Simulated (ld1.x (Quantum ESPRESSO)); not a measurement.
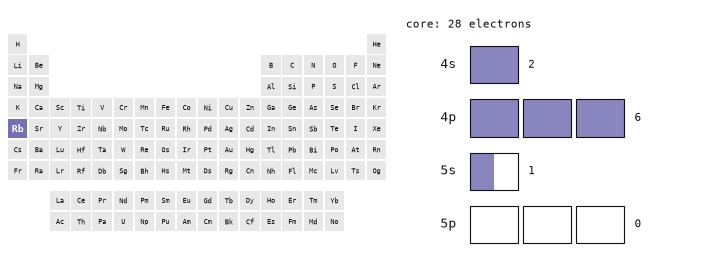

*Left, the place of rubidium in the periodic table; right, the valence shells of the reference configuration: a box for each of the 2l + 1 orbitals, shaded by the share of the shell that is filled, with the electron count at the right.*

## Pseudopotential generation for Rb (part 1 of 2)

- system: rubidium (Rb, Z = 37), core [Ar] 3d10, reference valence 4s2 4p6 5s1 5p0, valence charge 9.
- method: TM potential, LDA (PZ), scalar-relativistic, made with ld1.x (Quantum ESPRESSO) 7.5

## Log
```
     Program LD1 v.7.5
     --------------------------- All-electron run ----------------------------

     Rb
     scalar relativistic calculation

     atomic number is 37.00
     dft =PZ   lsd =0 sic =0 latt =0  beta=0.20 tr2=1.0E-14
     Exchange-correlation= PZ
                           (   1   1   0   0   0   0   0)
     mesh =1219 r(mesh) = 100.89517 a.u. xmin = -7.00 dx = 0.01250
     1 Ry =  13.60569312 eV, c = 137.03599908

     n l     nl                  e(Ry)          e(Ha)          e(eV)
     1 0     1S 1( 2.00)     -1103.2225      -551.6112    -15010.1062
     2 0     2S 1( 2.00)      -147.4005       -73.7002     -2005.4859
     2 1     2P 1( 6.00)      -130.7875       -65.3938     -1779.4551
     3 0     3S 1( 2.00)       -21.8290       -10.9145      -296.9989
     3 1     3P 1( 6.00)       -16.5019        -8.2509      -224.5192
     4 0     4S 1( 2.00)        -2.3494        -1.1747       -31.9658
     4 1     4P 1( 6.00)        -1.1783        -0.5891       -16.0309
     3 2     3D 1(10.00)        -7.6595        -3.8298      -104.2131
     5 0     5S 1( 1.00)        -0.1739        -0.0869        -2.3654
     5 1     5P 1( 0.00)        -0.0577        -0.0288        -0.7847

     final scf error:  6.6E-15 reached in  29 iterations

     Etot =   -5955.288193 Ry,   -2977.644097 Ha,  -81025.823617 eV

     Ekin =    6097.211795 Ry,    3048.605897 Ha,   82956.792582 eV
     Encl =  -14359.608526 Ry,   -7179.804263 Ha, -195372.426970 eV
     Eh   =    2501.230172 Ry,    1250.615086 Ha,   34030.970149 eV
     Exc  =    -194.121634 Ry,     -97.060817 Ha,   -2641.159379 eV

     normalization and overlap integrals

     s(1S/1S) =  1.000000  <r> =   0.0403  <r2> =    0.0022  r(max) =   0.0264
     s(2S/2S) =  1.000000  <r> =   0.1781  <r2> =    0.0374  r(max) =   0.1498
     s(2P/2P) =  1.000000  <r> =   0.1552  <r2> =    0.0295  r(max) =   0.1196
     s(3S/3S) =  1.000000  <r> =   0.5116  <r2> =    0.3008  r(max) =   0.4500
     s(3P/3P) =  1.000000  <r> =   0.5195  <r2> =    0.3156  r(max) =   0.4444
     s(4S/4S) =  1.000000  <r> =   1.4531  <r2> =    2.4123  r(max) =   1.2543
     s(4P/4P) =  1.000000  <r> =   1.7284  <r2> =    3.4790  r(max) =   1.4213
     s(3D/3D) =  1.000000  <r> =   0.5257  <r2> =    0.3388  r(max) =   0.3922
     s(5S/5S) =  1.000000  <r> =   5.1150  <r2> =   30.0830  r(max) =   4.2168
     s(5P/5P) =  1.000000  <r> =   7.3659  <r2> =   62.6738  r(max) =   6.1354

     ------------------------ End of All-electron run ------------------------

     --------------------- Generating NC pseudopotential ---------------------

      Generating local pot.: lloc=0, matching radius rcloc =   1.3500

      Wfc   4P  rcut= 2.147  Using Troullier-Martins method

      Wfc   4D  rcut= 1.895  Using Troullier-Martins method

     ------------------- End of pseudopotential generation -------------------

     --------------------------- All-electron run ----------------------------

     Rb
     scalar relativistic calculation

     atomic number is 37.00
     dft =PZ   lsd =0 sic =0 latt =0  beta=0.20 tr2=1.0E-14
     Exchange-correlation= PZ
                           (   1   1   0   0   0   0   0)
     mesh =1219 r(mesh) = 100.89517 a.u. xmin = -7.00 dx = 0.01250
     1 Ry =  13.60569312 eV, c = 137.03599908

     n l     nl                  e(Ry)          e(Ha)          e(eV)
     1 0     1S 1( 2.00)     -1103.2225      -551.6112    -15010.1062
     2 0     2S 1( 2.00)      -147.4005       -73.7002     -2005.4859
     2 1     2P 1( 6.00)      -130.7875       -65.3938     -1779.4551
     3 0     3S 1( 2.00)       -21.8290       -10.9145      -296.9989
     3 1     3P 1( 6.00)       -16.5019        -8.2509      -224.5192
     4 0     4S 1( 2.00)        -2.3494        -1.1747       -31.9658
     4 1     4P 1( 6.00)        -1.1783        -0.5891       -16.0309
     3 2     3D 1(10.00)        -7.6595        -3.8298      -104.2131
     5 0     5S 1( 1.00)        -0.1739        -0.0869        -2.3654
     5 1     5P 1( 0.00)        -0.0577        -0.0288        -0.7847

     final scf error:  6.6E-15 reached in  29 iterations

     Etot =   -5955.288193 Ry,   -2977.644097 Ha,  -81025.823617 eV

     Ekin =    6097.211795 Ry,    3048.605897 Ha,   82956.792582 eV
     Encl =  -14359.608526 Ry,   -7179.804263 Ha, -195372.426970 eV
     Eh   =    2501.230172 Ry,    1250.615086 Ha,   34030.970149 eV
     Exc  =    -194.121634 Ry,     -97.060817 Ha,   -2641.159379 eV

     normalization and overlap integrals

     s(1S/1S) =  1.000000  <r> =   0.0403  <r2> =    0.0022  r(max) =   0.0264
     s(2S/2S) =  1.000000  <r> =   0.1781  <r2> =    0.0374  r(max) =   0.1498
     s(2P/2P) =  1.000000  <r> =   0.1552  <r2> =    0.0295  r(max) =   0.1196
     s(3S/3S) =  1.000000  <r> =   0.5116  <r2> =    0.3008  r(max) =   0.4500
     s(3P/3P) =  1.000000  <r> =   0.5195  <r2> =    0.3156  r(max) =   0.4444
     s(4S/4S) =  1.000000  <r> =   1.4531  <r2> =    2.4123  r(max) =   1.2543
     s(4P/4P) =  1.000000  <r> =   1.7284  <r2> =    3.4790  r(max) =   1.4213
     s(3D/3D) =  1.000000  <r> =   0.5257  <r2> =    0.3388  r(max) =   0.3922
     s(5S/5S) =  1.000000  <r> =   5.1150  <r2> =   30.0830  r(max) =   4.2168
     s(5P/5P) =  1.000000  <r> =   7.3659  <r2> =   62.6738  r(max) =   6.1354

     ------------------------ End of All-electron run ------------------------

     Computing logarithmic derivative in   2.35809
     Computing logarithmic derivative in   2.35809
     Computing the partial wave expansion
       no projector for channel:   0
     R is outside the sphere for l=    1 j= 0.00
     R is outside the sphere for l=    2 j= 0.00

     ---------------------- Testing the pseudopotential ----------------------

     Rb
     scalar relativistic calculation

     atomic number is 37.00   valence charge is  9.00
     dft =PZ   lsd =0 sic =0 latt =0  beta=0.20 tr2=1.0E-14
     mesh =1219 r(mesh) = 100.89517 xmin = -7.00 dx = 0.01250

     n l     nl             e AE (Ry)        e PS (Ry)    De AE-PS (Ry)
     1 0     4S   1( 2.00)       -2.34944       -2.34947        0.00003
     2 1     4P   1( 6.00)       -1.17825       -1.17826        0.00000
     2 0     5S   1( 1.00)       -0.17385       -0.17476        0.00091
     3 1     5P   1( 0.00)       -0.05767       -0.05693       -0.00074

     eps = 3.0E-15  iter = 15

     Etot =   -5955.288193 Ry,   -2977.644097 Ha,  -81025.823617 eV
     Etotps =   -48.386559 Ry,     -24.193280 Ha,    -658.332674 eV

     Ekin =      14.386675 Ry,       7.193337 Ha,     195.740684 eV
     Encl =     -93.622319 Ry,     -46.811159 Ha,   -1273.796536 eV
     Ehrt =      38.641843 Ry,      19.320921 Ha,     525.749052 eV
     Ecxc =      -7.149338 Ry,      -3.574669 Ha,     -97.271703 eV
     Epseu=      -0.643420 Ry,      -0.321710 Ha,      -8.754170 eV

     ---------------------- End of pseudopotential test ----------------------
```

## Output of the test run (extracts)
```
     ---------------------- Testing the pseudopotential ----------------------

     Rb
     scalar relativistic calculation

     atomic number is 37.00   valence charge is  9.00
     dft =PZ   lsd =0 sic =0 latt =0  beta=0.20 tr2=1.0E-14
     mesh =1219 r(mesh) = 100.89517 xmin = -7.00 dx = 0.01250

     n l     nl             e AE (Ry)        e PS (Ry)    De AE-PS (Ry)
     1 0     4S   1( 2.00)       -2.34944       -2.34947        0.00003
     2 1     4P   1( 6.00)       -1.17825       -1.17826        0.00000
     2 0     5S   1( 1.00)       -0.17385       -0.17476        0.00091
     3 1     5P   1( 0.00)       -0.05767       -0.05693       -0.00074

     eps = 3.1E-15  iter = 15

     Etot =   -5955.288193 Ry,   -2977.644097 Ha,  -81025.823618 eV
     Etotps =   -48.386559 Ry,     -24.193280 Ha,    -658.332674 eV

     Ekin =      14.386675 Ry,       7.193337 Ha,     195.740684 eV
     Encl =     -93.622319 Ry,     -46.811159 Ha,   -1273.796537 eV
     Ehrt =      38.641843 Ry,      19.320921 Ha,     525.749052 eV
     Ecxc =      -7.149338 Ry,      -3.574669 Ha,     -97.271703 eV
     Epseu=      -0.643420 Ry,      -0.321710 Ha,      -8.754170 eV

     ---------------------- End of pseudopotential test ----------------------

     ---------------------- Testing the pseudopotential ----------------------

     Rb
     scalar relativistic calculation

     atomic number is 37.00   valence charge is  9.00
     dft =PZ   lsd =0 sic =0 latt =0  beta=0.20 tr2=1.0E-14
     mesh =1219 r(mesh) = 100.89517 xmin = -7.00 dx = 0.01250

     n l     nl             e AE (Ry)        e PS (Ry)    De AE-PS (Ry)
     1 0     4S   1( 2.00)       -2.77710       -2.77944        0.00234
     2 1     4P   1( 6.00)       -1.60172       -1.60372        0.00199
     2 0     5S   1( 0.00)       -0.44245       -0.44497        0.00251
     3 1     5P   1( 0.00)       -0.25726       -0.25539       -0.00187

     eps = 4.9E-15  iter = 13

     Etot =   -5954.973836 Ry,   -2977.486918 Ha,  -81021.546568 eV
     Etotps =   -48.070671 Ry,     -24.035336 Ha,    -654.034800 eV
     dEtot_ae =       0.314357 Ry
     dEtot_ps =       0.315888 Ry,   Delta E=      -0.001531 Ry

     Ekin =      14.244329 Ry,       7.122165 Ha,     193.803976 eV
     Encl =     -89.786249 Ry,     -44.893125 Ha,   -1221.604154 eV
     Ehrt =      35.022633 Ry,      17.511316 Ha,     476.507192 eV
     Ecxc =      -6.931315 Ry,      -3.465658 Ha,     -94.305350 eV
     Epseu=      -0.620069 Ry,      -0.310034 Ha,      -8.436464 eV

     ---------------------- End of pseudopotential test ----------------------

     ---------------------- Testing the pseudopotential ----------------------

     Rb
     scalar relativistic calculation

     atomic number is 37.00   valence charge is  9.00
     dft =PZ   lsd =0 sic =0 latt =0  beta=0.20 tr2=1.0E-14
     mesh =1219 r(mesh) = 100.89517 xmin = -7.00 dx = 0.01250

     n l     nl             e AE (Ry)        e PS (Ry)    De AE-PS (Ry)
     1 0     4S   1( 2.00)       -2.54956       -2.55052        0.00097
     2 1     4P   1( 6.00)       -1.37686       -1.37769        0.00082
     2 0     5S   1( 0.50)       -0.31542       -0.31688        0.00146
     3 1     5P   1( 0.00)       -0.17061       -0.16941       -0.00120

     eps = 8.0E-15  iter = 11

     Etot =   -5955.166259 Ry,   -2977.583130 Ha,  -81024.164621 eV
     Etotps =   -48.264032 Ry,     -24.132016 Ha,    -656.665611 eV
     dEtot_ae =       0.121934 Ry
     dEtot_ps =       0.122527 Ry,   Delta E=      -0.000593 Ry

     Ekin =      14.331254 Ry,       7.165627 Ha,     194.986643 eV
     Encl =     -91.824849 Ry,     -45.912425 Ha,   -1249.340717 eV
     Ehrt =      36.904284 Ry,      18.452142 Ha,     502.108363 eV
     Ecxc =      -7.040357 Ry,      -3.520179 Ha,     -95.788940 eV
     Epseu=      -0.634364 Ry,      -0.317182 Ha,      -8.630959 eV

     ---------------------- End of pseudopotential test ----------------------

     ---------------------- Testing the pseudopotential ----------------------

     Rb
     scalar relativistic calculation

     atomic number is 37.00   valence charge is  9.00
     dft =PZ   lsd =0 sic =0 latt =0  beta=0.20 tr2=1.0E-14
     mesh =1219 r(mesh) = 100.89517 xmin = -7.00 dx = 0.01250

     n l     nl             e AE (Ry)        e PS (Ry)    De AE-PS (Ry)
     1 0     4S   1( 2.00)       -2.45732       -2.46147        0.00415
     2 1     4P   1( 6.00)       -1.28372       -1.28746        0.00374
     2 0     5S   1( 0.00)       -0.22397       -0.22645        0.00247
     3 1     5P   1( 1.00)       -0.10072       -0.10092        0.00019

     eps = 3.0E-15  iter = 16

     Etot =   -5955.169095 Ry,   -2977.584547 Ha,  -81024.203200 eV
     Etotps =   -48.265545 Ry,     -24.132773 Ha,    -656.686199 eV
     dEtot_ae =       0.119099 Ry
     dEtot_ps =       0.121014 Ry,   Delta E=      -0.001915 Ry

     Ekin =      14.400267 Ry,       7.200133 Ha,     195.925608 eV
     Encl =     -92.652104 Ry,     -46.326052 Ha,   -1260.596092 eV
     Ehrt =      37.693275 Ry,      18.846637 Ha,     512.843131 eV
     Ecxc =      -7.075122 Ry,      -3.537561 Ha,     -96.261943 eV
     Epseu=      -0.631861 Ry,      -0.315930 Ha,      -8.596903 eV

     ---------------------- End of pseudopotential test ----------------------

     ---------------------- Testing the pseudopotential ----------------------

     Rb
     scalar relativistic calculation

     atomic number is 37.00   valence charge is  9.00
     dft =PZ   lsd =0 sic =0 latt =0  beta=0.20 tr2=1.0E-14
     mesh =1219 r(mesh) = 100.89517 xmin = -7.00 dx = 0.01250

     n l     nl             e AE (Ry)        e PS (Ry)    De AE-PS (Ry)
     1 0     4S   1( 2.00)       -3.17987       -3.19434        0.01447  !
     2 1     4P   1( 5.00)       -1.96503       -1.97465        0.00962  !
     2 0     5S   1( 1.00)       -0.60974       -0.61307        0.00333
     3 1     5P   1( 0.00)       -0.39834       -0.39834        0.00000

     eps = 5.8E-16  iter = 16

     Etot =   -5953.727235 Ry,   -2976.863618 Ha,  -81004.585703 eV
     Etotps =   -46.820189 Ry,     -23.410094 Ha,    -637.021119 eV
     dEtot_ae =       1.560958 Ry
     dEtot_ps =       1.566370 Ry,   Delta E=      -0.005412 Ry

     Ekin =      13.653992 Ry,       6.826996 Ha,     185.772026 eV
     Encl =     -85.838759 Ry,     -42.919379 Ha,   -1167.895809 eV
     Ehrt =      31.907787 Ry,      15.953893 Ha,     434.127551 eV
     Ecxc =      -6.384186 Ry,      -3.192093 Ha,     -86.861275 eV
     Epseu=      -0.159023 Ry,      -0.079511 Ha,      -2.163612 eV

     ---------------------- End of pseudopotential test ----------------------

     ---------------------- Testing the pseudopotential ----------------------

     Rb
     scalar relativistic calculation

     atomic number is 37.00   valence charge is  9.00
     dft =PZ   lsd =0 sic =0 latt =0  beta=0.20 tr2=1.0E-14
     mesh =1219 r(mesh) = 100.89517 xmin = -7.00 dx = 0.01250

     n l     nl             e AE (Ry)        e PS (Ry)    De AE-PS (Ry)
     1 0     4S   1( 1.00)       -3.23405       -3.25572        0.02167  !
     2 1     4P   1( 6.00)       -2.00901       -2.02343        0.01442  !
     2 0     5S   1( 1.00)       -0.61519       -0.61912        0.00393
     3 1     5P   1( 0.00)       -0.40101       -0.40101        0.00000

     eps = 9.6E-15  iter = 12

     Etot =   -5952.507297 Ry,   -2976.253648 Ha,  -80987.987589 eV
     Etotps =   -45.594223 Ry,     -22.797111 Ha,    -620.341004 eV
     dEtot_ae =       2.780897 Ry
     dEtot_ps =       2.792336 Ry,   Delta E=      -0.011439 Ry

     Ekin =      14.644489 Ry,       7.322244 Ha,     199.248420 eV
     Encl =     -85.356599 Ry,     -42.678299 Ha,   -1161.335687 eV
     Ehrt =      31.520718 Ry,      15.760359 Ha,     428.861223 eV
     Ecxc =      -6.319732 Ry,      -3.159866 Ha,     -85.984335 eV
     Epseu=      -0.083099 Ry,      -0.041550 Ha,      -1.130625 eV
```

(Continued in part 2.) Outcome of the run: generated, with a ghost state.

Run time: the run behind this took 1.6 s on one thread (processor not recorded).
